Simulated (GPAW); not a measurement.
**Work function of 1T-SbSI monolayer at several levels**

How far do functional and basis move the work function of 1T-SbSI monolayer? Where a layer proves gapped, the work function hangs on where the smearing puts the Fermi level, and the band edges take its place.

Main program and level: GPAW 26.7.0; GPAW, PAW setups; layer in a repeated cell with vacuum, relaxation of atoms and in-plane cell, in the first sound run; inputs show where later runs differ.

### Step 1. Starting point

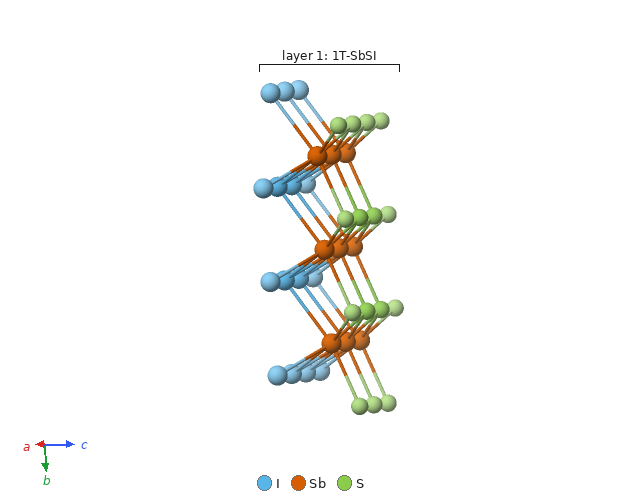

Start, viewed from the side, with the c axis across the page; iodine blue, antimony orange, sulfur green. 2×2×1 cells are drawn. Some periodic images of atoms are drawn too.

The cell holds 3 atoms: 1 I, 1 Sb and 1 S. Cell: a = 4.137 Å, b = 4.137 Å, c = 16.872 Å, α = 90.0°, β = 90.0°, γ = 120.0°. Vacuum lies along c.

Structure file:

```cif
data_structure
_symmetry_space_group_name_H-M 'P 1'
_symmetry_Int_Tables_number 1
_cell_length_a 4.1370
_cell_length_b 4.1370
_cell_length_c 16.8719
_cell_angle_alpha 90.000
_cell_angle_beta 90.000
_cell_angle_gamma 120.000
_cell_volume 250.07
loop_
_atom_site_label
_atom_site_type_symbol
_atom_site_fract_x
_atom_site_fract_y
_atom_site_fract_z
_atom_site_occupancy
I1 I 0.66667 0.33333 0.41489 1
Sb2 Sb 0.00000 0.00000 0.52135 1
S3 S 0.33333 0.66667 0.58511 1
```

### Step 2. Relaxing the atoms

Forces are removed first; all later runs use this geometry.

File run.py:

```python
import json
import numpy as np
from ase import Atoms
from ase.filters import FrechetCellFilter
from ase.optimize import BFGS
from gpaw import GPAW, PW

slab = Atoms(
    ['I', 'Sb', 'S'],
    positions=[
        [2.06850, 1.19425, 7.00000],
        [0.00000, 0.00000, 8.79610],
        [-0.00000, 2.38850, 9.87193]],
    cell=[[4.137, 0.0, 0.0], [-2.0685, 3.58275, 0.0], [0.0, 0.0, 16.8719]],
    pbc=[True, True, True])

slab.calc = GPAW(mode=PW(600), xc='PBE', kpts={'size': (9, 9, 1), 'gamma': True},
                 occupations={'name': 'fermi-dirac', 'width': 0.05}, nbands='160%',
                 convergence={'density': 1e-05}, maxiter=200,
                 symmetry={'tolerance': 1e-3}, txt='slab.txt')
result = {}
# The in-plane cell is free; stress needs a cell that repeats along all three vectors
path = []
opt = BFGS(FrechetCellFilter(slab, mask=[1, 1, 0, 0, 0, 1]), maxstep=0.2)
opt.attach(lambda: path.append((slab.get_potential_energy(), slab.positions.tolist(), slab.get_forces().tolist())))
result['relaxed'] = bool(opt.run(fmax=0.02, steps=45))
result['path'] = path
result['cell'] = slab.cell.tolist()
print('in-plane lattice', slab.cell.cellpar().round(4)[[0, 1, 5]])
energy = slab.get_potential_energy()
fermi = slab.calc.get_fermi_level()
v = slab.calc.get_electrostatic_potential().mean((0, 1)) - fermi
n = slab.calc.get_pseudo_density().mean((0, 1))
L = slab.cell[2, 2]
z = np.arange(len(v)) * L / len(v)
low, high = slab.positions[:, 2].min(), slab.positions[:, 2].max()
below, above = np.interp([low - 4.8, high + 4.8], z, v)
slopes = [np.interp(x, z, np.gradient(v, z)) for x in (low - 4.8, high + 4.8)]
eps = np.array([[slab.calc.get_eigenvalues(k, s) for k in range(len(slab.calc.get_ibz_k_points()))]
                for s in range(slab.calc.get_number_of_spins())]) - fermi
top, bottom = eps[eps < 0].max(), eps[eps > 0].min()
dipole = slab.get_dipole_moment()[2]
print(f'energy {energy:.4f} eV, Fermi level {fermi:.4f} eV, dipole {dipole:.5f} e A')
print(f'potential 4.8 A off the faces, from the Fermi level: lower {below:.4f} eV, upper {above:.4f} eV')
print(f'slope of the potential there: lower {slopes[0]:.5f}, upper {slopes[1]:.5f} eV/A')
print(f'nearest levels on the mesh: {top:.4f} and {bottom:.4f} eV')
print('magnetic moment', round(slab.get_magnetic_moment(), 3))
result.update(energy=energy, fermi=fermi, dipole=dipole, below=below, above=above, slopes=slopes, edges=[top, bottom],
              z=z.tolist(), v=v.tolist(), n=n.tolist(), positions=slab.positions.tolist(),
              forces=slab.get_forces(apply_constraint=False).tolist(), moments=slab.get_magnetic_moments().tolist())
json.dump(result, open('result.json', 'w'))
```

On the command line:

```console
$ OMP_NUM_THREADS=1 OPENBLAS_NUM_THREADS=1 python run.py
```

What it wrote:

```text
Step          Energy          fmax
BFGS:    0      -10.391527        1.898100
BFGS:    1      -10.488135        1.575034
BFGS:    2      -10.703361        0.474446
BFGS:    3      -10.718402        0.351218
BFGS:    4      -10.729372        0.410243
BFGS:    5      -10.748232        0.467309
BFGS:    6      -10.773235        0.423259
BFGS:    7      -10.792328        0.254258
BFGS:    8      -10.800580        0.119544
BFGS:    9      -10.801567        0.084701
BFGS:   10      -10.801750        0.059712
BFGS:   11      -10.801920        0.013294
in-plane lattice [  4.0838   4.0838 120.    ]
energy -10.8019 eV, Fermi level -1.2626 eV, dipole -0.04818 e A
potential 4.8 A off the faces, from the Fermi level: lower 5.0186 eV, upper 5.1556 eV
slope of the potential there: lower -0.03593, upper -0.03575 eV/A
nearest levels on the mesh: -0.8337 and 0.7397 eV
magnetic moment 0.0
```

It took 15 min on 1 thread of Arm Neoverse N1, shared host; peak memory 0.45 GiB.

Numbers from this step:

- dipole along the normal: -0.04818 e·Å
- levels nearest the Fermi level on the mesh: -0.8337, 0.7397 eV from the Fermi level

Table of electrostatic potential energy of an electron (without an applied field's), less the Fermi level, planar mean by z:

```
z (Å)  electrostatic potential energy of an electron (without an applied field's), less the Fermi level, planar mean (eV)
    0                                                                                                                5.09
    1                                                                                                                5.05
    2                                                                                                                5.01
    3                                                                                                                4.98
    4                                                                                                                4.93
    5                                                                                                                4.57
    6                                                                                                               -1.54
    7                                                                                                               -10.8
    8                                                                                                               -1.63
    9                                                                                                               -13.5
   10                                                                                                               -10.5
   11                                                                                                                2.96
   12                                                                                                                5.15
   13                                                                                                                5.22
   14                                                                                                                5.19
   15                                                                                                                5.15
   16                                                                                                                5.12
```

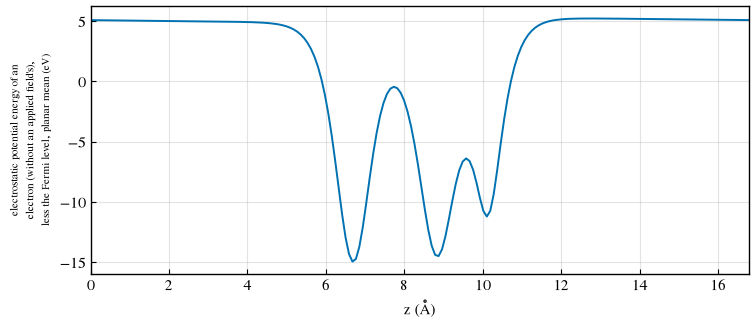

Electrostatic potential energy of an electron (without an applied field's), less the Fermi level, planar mean against z.

The pseudo valence density, planar mean oscillates, so the rows of the table below give means over windows of 2 Å about each position, cut where the curve ends. Its maxima inside the range that stand out by 2 % of the span (Å: e/Å³): 6.2: 0.263, 7.2: 0.288, 8.8: 1.10. Its minima: 6.7: 0.128, 7.9: 0.193.

Pseudo valence density, planar mean against z; means over each step:

```
z (Å)  pseudo valence density, planar mean (e/Å³)
    2                                      7.0e-6
    4                                     0.00301
    6                                       0.147
    8                                       0.439
   10                                       0.360
   12                                      0.0202
   14                                      4.6e-5
```

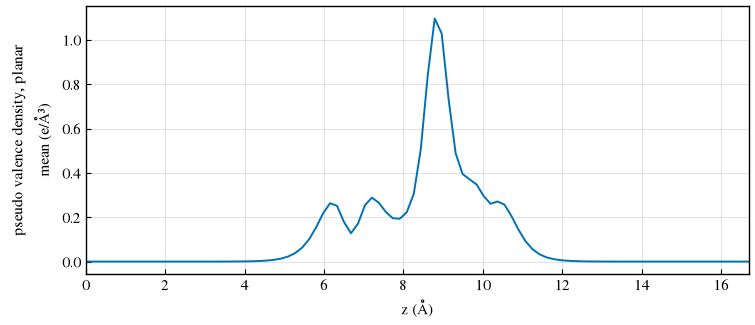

Pseudo valence density, planar mean, plotted against z.

The relaxation lowered the energy of the cell by 0.410 eV (energies extrapolated to zero smearing; the optimiser's log prints free energies). The largest force left on a free atom is 0.013 eV/Å.

### Step 3. The slab's potential

With the geometry fixed, the planar mean of the potential gives the vacuum level on each side.

This step: GPAW, PAW setups; slab in vacuum (GPAW 26.7.0).

The cell differs from the one that the last finished run ended in (c 16.872 → 17.446 Å).

run.py, as its differences from that of step 2:

```diff
@@ -3,4 +3,2 @@
 from ase import Atoms
-from ase.filters import FrechetCellFilter
-from ase.optimize import BFGS
 from gpaw import GPAW, PW
@@ -10,21 +8,14 @@
     positions=[
-        [2.06850, 1.19425, 7.00000],
-        [0.00000, 0.00000, 8.79610],
-        [-0.00000, 2.38850, 9.87193]],
-    cell=[[4.137, 0.0, 0.0], [-2.0685, 3.58275, 0.0], [0.0, 0.0, 16.8719]],
-    pbc=[True, True, True])
+        [2.04192, 1.17891, 7.00000],
+        [0.00000, -0.00000, 9.13938],
+        [0.00000, 2.35781, 10.44610]],
+    cell=[[4.08384, 0.0, 0.0], [-2.04192, 3.53672, 0.0], [0.0, 0.0, 17.4461]],
+    pbc=[True, True, False])
 
-slab.calc = GPAW(mode=PW(600), xc='PBE', kpts={'size': (9, 9, 1), 'gamma': True},
+slab.calc = GPAW(mode=PW(400), xc='PBE', kpts={'size': (9, 9, 1), 'gamma': True},
                  occupations={'name': 'fermi-dirac', 'width': 0.05}, nbands='160%',
                  convergence={'density': 1e-05}, maxiter=200,
+                 poissonsolver={'dipolelayer': 'xy'},
                  symmetry={'tolerance': 1e-3}, txt='slab.txt')
 result = {}
-# The in-plane cell is free; stress needs a cell that repeats along all three vectors
-path = []
-opt = BFGS(FrechetCellFilter(slab, mask=[1, 1, 0, 0, 0, 1]), maxstep=0.2)
-opt.attach(lambda: path.append((slab.get_potential_energy(), slab.positions.tolist(), slab.get_forces().tolist())))
-result['relaxed'] = bool(opt.run(fmax=0.02, steps=45))
-result['path'] = path
-result['cell'] = slab.cell.tolist()
-print('in-plane lattice', slab.cell.cellpar().round(4)[[0, 1, 5]])
 energy = slab.get_potential_energy()
```

What it wrote:

```text
energy -10.6632 eV, Fermi level -1.3911 eV, dipole -0.03275 e A
potential 4.8 A off the faces, from the Fermi level: lower 4.8869 eV, upper 5.2969 eV
slope of the potential there: lower -0.00015, upper 0.00008 eV/A
nearest levels on the mesh: -0.8333 and 0.7386 eV
magnetic moment 0.0
```

It took 39 s on 1 thread; peak memory 0.2 GiB.

Numbers from this step:

- dipole along the normal: -0.03275 e·Å
- levels nearest the Fermi level on the mesh: -0.8333, 0.7386 eV from the Fermi level
- upper work function: 5.297 eV
- lower work function: 4.887 eV
- upper ionisation energy: 6.130 eV

The electrostatic potential energy of an electron (without an applied field's), less the Fermi level, planar mean by z:

```
z (Å)  electrostatic potential energy of an electron (without an applied field's), less the Fermi level, planar mean (eV)
    0                                                                                                                5.09
    1                                                                                                                4.89
    2                                                                                                                4.89
    3                                                                                                                4.89
    4                                                                                                                4.88
    5                                                                                                                4.75
    6                                                                                                                2.14
    7                                                                                                               -15.0
    8                                                                                                              -0.526
    9                                                                                                               -13.5
   10                                                                                                               -6.83
   11                                                                                                              -0.403
   12                                                                                                                5.02
   13                                                                                                                5.28
   14                                                                                                                5.30
   15                                                                                                                5.30
   16                                                                                                                5.30
   17                                                                                                                5.30
```

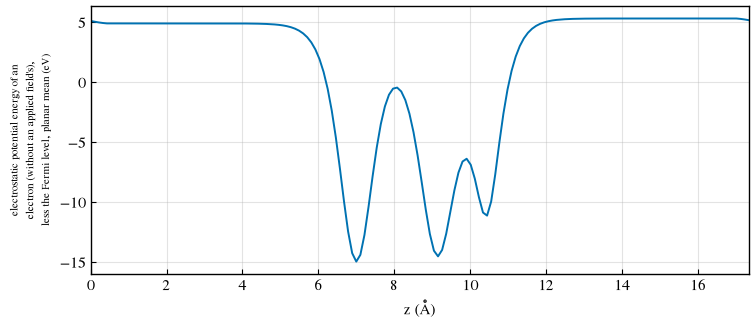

Electrostatic potential energy of an electron (without an applied field's), less the Fermi level, planar mean against z.

The pseudo valence density, planar mean oscillates, so the rows of the table below give means over windows of 1 Å about each position, cut where the curve ends. Its maxima inside the range that stand out by 2 % of the span (Å: e/Å³): 6.5: 0.264, 7.5: 0.288, 9.0: 1.05. Its minima: 6.9: 0.145, 8.2: 0.192.

Table of pseudo valence density, planar mean by z; means over each step:

```
z (Å)  pseudo valence density, planar mean (e/Å³)
    3                                      2.6e-5
    4                                      5.1e-4
    5                                      0.0106
    6                                       0.134
    7                                       0.207
    8                                       0.233
    9                                       0.749
   10                                       0.387
   11                                       0.194
   12                                      0.0224
   13                                      9.9e-4
   14                                      5.1e-5
```

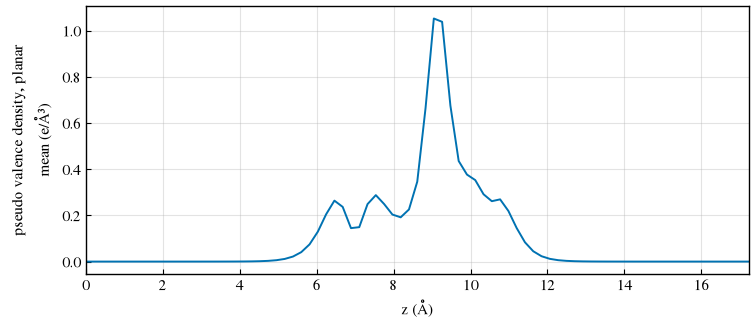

Pseudo valence density, planar mean against z.

The layer is gapped, so the Fermi level lies somewhere inside the gap, set by smearing and numerics, and these work functions are no property of the material; the band edges below the vacuum level are. The potential is flat to 1.5e-4 eV/Å where it is read, so the vacuum is wide enough.

### Step 4. Self-consistent run: xc = "revPBE"

The same geometry under revPBE, to see how far the functional moves the levels against the vacuum.

run.py, as its differences from that of step 3:

```diff
@@ -14,3 +14,3 @@
 
-slab.calc = GPAW(mode=PW(400), xc='PBE', kpts={'size': (9, 9, 1), 'gamma': True},
+slab.calc = GPAW(mode=PW(400), xc='revPBE', kpts={'size': (9, 9, 1), 'gamma': True},
                  occupations={'name': 'fermi-dirac', 'width': 0.05}, nbands='160%',
```

What it wrote:

```text
energy -9.8943 eV, Fermi level -1.2864 eV, dipole -0.03273 e A
potential 4.8 A off the faces, from the Fermi level: lower 4.7768 eV, upper 5.1866 eV
slope of the potential there: lower -0.00015, upper 0.00008 eV/A
nearest levels on the mesh: -0.8538 and 0.7600 eV
magnetic moment 0.0
```

The job ended after 37 s (1 thread; peak memory 0.21 GiB).

Numbers from this step:

| Item | Value |
| --- | --- |
| dipole along the normal | -0.03273 e·Å |
| levels nearest the Fermi level on the mesh | -0.8538, 0.7600 eV from the Fermi level |
| upper work function | 5.187 eV |
| lower work function | 4.777 eV |
| upper ionisation energy | 6.040 eV |

Table of electrostatic potential energy of an electron (without an applied field's), less the Fermi level, planar mean by z:

```
z (Å)  electrostatic potential energy of an electron (without an applied field's), less the Fermi level, planar mean (eV)
    0                                                                                                                4.98
    2                                                                                                                4.78
    4                                                                                                                4.77
    6                                                                                                                2.05
    8                                                                                                              -0.619
   10                                                                                                               -6.93
   12                                                                                                                4.91
   14                                                                                                                5.19
   16                                                                                                                5.19
```

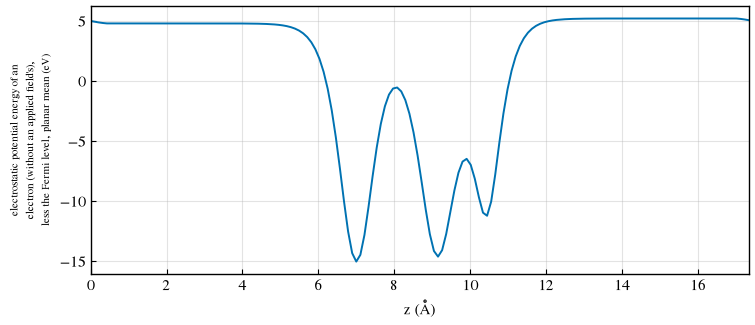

Electrostatic potential energy of an electron (without an applied field's), less the Fermi level, planar mean against z.

The pseudo valence density, planar mean oscillates, so the rows of the table below give means over windows of 1 Å about each position, cut where the curve ends. Its maxima inside the range that stand out by 2 % of the span (Å: e/Å³): 6.5: 0.264, 7.5: 0.288, 9.0: 1.05. Its minima: 6.9: 0.145, 8.2: 0.192.

The pseudo valence density, planar mean by z; means over each step:

```
z (Å)  pseudo valence density, planar mean (e/Å³)
    3                                      2.7e-5
    4                                      5.0e-4
    5                                      0.0105
    6                                       0.134
    7                                       0.207
    8                                       0.233
    9                                       0.749
   10                                       0.387
   11                                       0.194
   12                                      0.0223
   13                                      9.8e-4
   14                                      5.3e-5
```

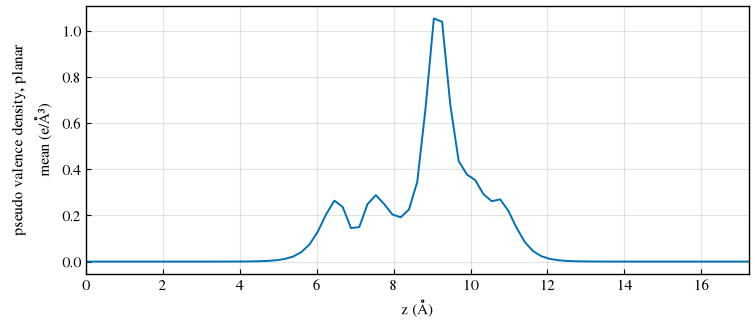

Pseudo valence density, planar mean against z.

Force by atom:

```
atom  x (eV/Å)  y (eV/Å)  z (eV/Å)   size
  I1     0.000     0.000    -0.122  0.122
 Sb2     0.000     0.000     0.010  0.010
  S3     0.000     0.000     0.110  0.110
```

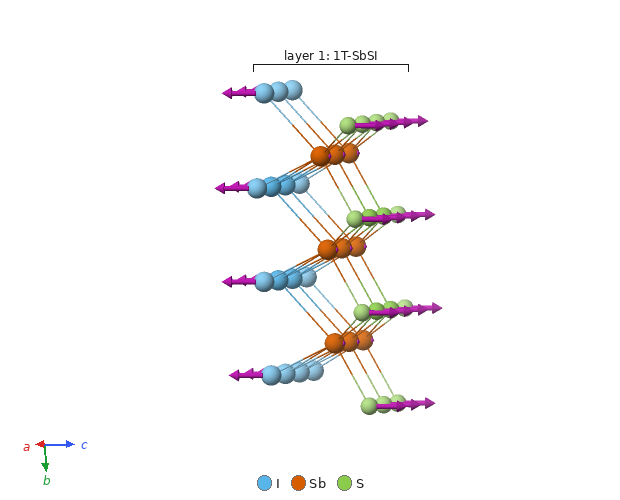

Force as arrows, the longest 0.122 eV/Å. 2×2×1 cells are drawn. Some periodic images of atoms are drawn too.

The highest filled level lies 0.854 eV under the Fermi level, so the ionisation energy from the upper face is 5.187 + 0.854 = 6.040 eV, against 6.130 eV in the base run.

### Step 5. Self-consistent run: xc = "vdW-DF2"

The same geometry under vdW-DF2, to see how far the functional moves the levels against the vacuum (the van der Waals functionals take revPBE setups).

run.py, as its differences from that of step 4:

```diff
@@ -14,3 +14,3 @@
 
-slab.calc = GPAW(mode=PW(400), xc='revPBE', kpts={'size': (9, 9, 1), 'gamma': True},
+slab.calc = GPAW(mode=PW(400), xc='vdW-DF2', kpts={'size': (9, 9, 1), 'gamma': True},
                  occupations={'name': 'fermi-dirac', 'width': 0.05}, nbands='160%',
```

What it wrote:

```text
energy -244.3312 eV, Fermi level -1.6308 eV, dipole -0.03359 e A
potential 4.8 A off the faces, from the Fermi level: lower 5.2532 eV, upper 5.6737 eV
slope of the potential there: lower -0.00031, upper 0.00017 eV/A
nearest levels on the mesh: -0.8559 and 0.7600 eV
magnetic moment 0.0
```

It took 56 s on 1 thread; peak memory 0.37 GiB.

This step gave:

```yaml
dipole_along_the_normal: -0.03359 e·Å
levels_nearest_the_fermi_level_on_the_mesh: -0.8559, 0.7600 eV from the Fermi level
upper_work_function: 5.674 eV
lower_work_function: 5.253 eV
upper_ionisation_energy: 6.530 eV
```

The highest filled level lies 0.856 eV under the Fermi level, so the ionisation energy from the upper face is 5.674 + 0.856 = 6.530 eV, against 6.130 eV in the base run.

(Continued in part 2 of 2.)

[Logs are printed without paths, hosts, clocks, repeated set-up lines and the standing remarks that a program may print on its own settings, such as how far it seeks lower states.]

[Hosts, paths, dates, database ids (printed as entryN), source tags and the programs' standing remarks are cut or masked in the printed files.]
